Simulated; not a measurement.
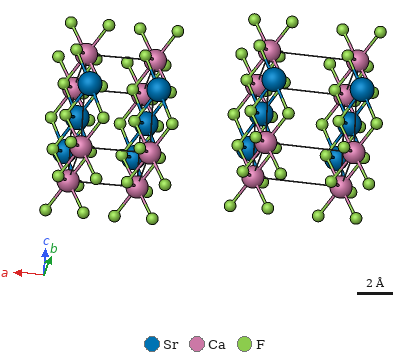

Two geometries of a crystal of SrCaF4 (built on the CaPbI4-10 type type), drawn at one scale. One is the start of a relaxation, the other its converged end. Style: ball-and-stick. Shown: the cell of the calculation, from a free direction.

These are results of DFT, r2SCAN+rVV10, plane waves, PAW, not measurements. Settings: plane-wave cutoff 500 eV; k-point mesh 4 × 6 × 4; occupations fermi dirac; smearing width 0.03 eV; no spin polarisation; cell and atoms relaxed; force threshold 0.01 eV/Å; at most 120 steps.

**Which geometry has the lower energy?**

The left one is the relaxed one. After 8 accepted moves (9 points after the start) the energy has fallen by 0.147 eV per cell of the calculation. Largest force component: 0.089 eV/Å at the start, 0.0032 eV/Å at the end. The pressure goes from 0.30 to −0.01 GPa. At 1 point the geometry stayed and the basis and grid were re-selected for the new cell (energy shift of 13.6 meV per cell of the calculation at most each time). The largest moves relative to the cell, 0.26 Å, are those of F atoms. Sr and Ca stay in place. The drawn cell changes as follows: a 5.243 → 4.099 Å (−21.8 %), b 3.693 → 3.650 Å (−1.2 %), c 6.426 → 6.517 Å (+1.4 %), β 92.0° → 94.7°; the volume changes by −21.9 %. Near-neighbour distances that change, for instance: Ca–F 2.261 → 2.289 Å, F–Sr 2.388 → 2.410 Å, Ca–F 2.296 → 2.285 Å. Among the angles between lasting bonds that change: F–Sr–F 78.7° → 81.6°, F–Sr–F 101.3° → 98.4°, Sr–F–Sr 101.3° → 98.4°. The space group stays P2/m (No. 10).

The r2SCAN+rVV10 relaxation behind this (6 atoms in its input) took 2.3 min of wall time on 2 threads of Arm Neoverse V2, with a peak memory of 0.81 GiB. Command: `dft run input.yaml --threads 2 --pin off --max-ram 2211MiB --backend cpu --events-out ev --progress --plain --runs-dir out`. The host was shared, and the program was a development build.
